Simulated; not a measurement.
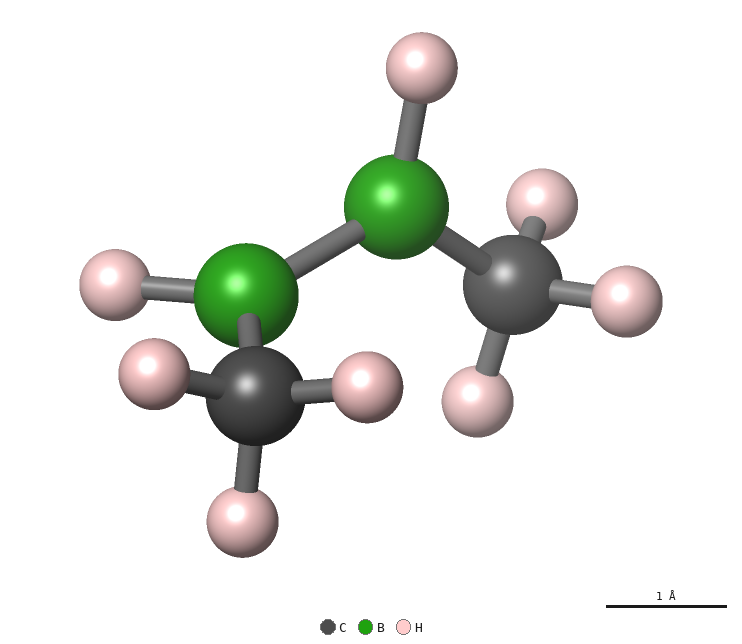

The picture shows the input geometry.

The calculation was set up as follows.

```yaml
crystal:
  periodic: [false, false, false]
  atoms:
    - {symbol: C, position_ang: [-1.622964, 0.986308, -0.525662]}
    - {symbol: B, position_ang: [-0.735783, 0.371397, 0.606458]}
    - {symbol: B, position_ang: [0.344553, -0.866013, 0.450437]}
    - {symbol: C, position_ang: [1.839015, -0.751508, 0.002838]}
    - {symbol: H, position_ang: [-1.676254, 0.421901, -1.457883]}
    - {symbol: H, position_ang: [-2.634497, 1.227541, -0.186391]}
    - {symbol: H, position_ang: [-1.162176, 1.959247, -0.758457]}
    - {symbol: H, position_ang: [-0.842665, 0.875891, 1.699954]}
    - {symbol: H, position_ang: [-0.058015, -1.982316, 0.681699]}
    - {symbol: H, position_ang: [1.863436, -1.140907, -1.027168]}
    - {symbol: H, position_ang: [2.260268, 0.254671, -0.021315]}
    - {symbol: H, position_ang: [2.502081, -1.411611, 0.569489]}
basis:
  gaussian: {orbitals: def2-SVP}
hamiltonian: {xc: {name: PBE}}
md: {timestep: 0.5 fs, n_steps: 20, ensemble: nvt_nose_hoover, temperature: 700, initial_velocities: maxwell_boltzmann, seed: 592}
```

It was started with:

```sh
dft run in.yaml --threads 2 --pin off --events-out ev --progress --plain --max-ram 4352MiB
```

Result (its end):

```
mean field -3547.17034697 eV, -130.3561058929 hartree, gradient 2.5e-5 eV, S^2 0.000000; 1 other end points of the search recorded, 0 dependent functions left out
the calculation of the forces begins
reference -3547.17038441 eV, -130.3561072688 hartree; 15, 15 occupied and 81, 81 virtual orbitals, 1088 factors
md step    20: t =    10.00 fs  T =   288.6 K  F+E_penalty+E_count = -3547.17034697 eV  E_kin = 0.373108 eV  conserved = -3546.79849750 eV  (27 SCF iters)
Total energy: -3547.17038441 eV, -130.3561072688 hartree
Atom 0 at    -1.659519     0.989231    -0.528532 Å, force    -0.430796    -0.450464    -0.112001 eV/Å
Atom 1 at    -0.760341     0.376858     0.639558 Å, force     0.637828     1.545066     1.208630 eV/Å
Atom 2 at     0.370571    -0.898622     0.466514 Å, force    -1.398350     0.118773    -0.308401 eV/Å
Atom 3 at     1.845742    -0.758375    -0.017160 Å, force     0.010447    -1.195645     1.189243 eV/Å
Atom 4 at    -1.516364     0.339149    -1.413089 Å, force    -0.168630     0.252129    -0.345217 eV/Å
Atom 5 at    -2.761659     1.321594    -0.540151 Å, force     1.169368    -0.462252     0.651425 eV/Å
Atom 6 at    -1.088437     1.936393    -0.669648 Å, force     0.078447     0.101269    -0.259655 eV/Å
Atom 7 at    -0.588542     1.188145     1.709230 Å, force    -0.512206    -1.337340    -1.160685 eV/Å
Atom 8 at    -0.127843    -2.018191     0.594464 Å, force     0.218481    -0.079078     0.235636 eV/Å
Atom 9 at     1.925839    -1.006482    -1.069892 Å, force    -0.061903    -0.206514    -0.954847 eV/Å
Atom 10 at     2.187355     0.234356     0.134161 Å, force     0.788389     1.610550     0.004136 eV/Å
Atom 11 at     2.561589    -1.452408     0.499954 Å, force    -0.331076     0.103506    -0.148263 eV/Å
Dipole moment:     0.079315     0.046544    -0.198380 e Å
```

The run converged.

The run behind this (12 atoms in its input) needed 28 s on 2 threads of Arm Neoverse V1. The host was shared with other jobs. The program was a development build.
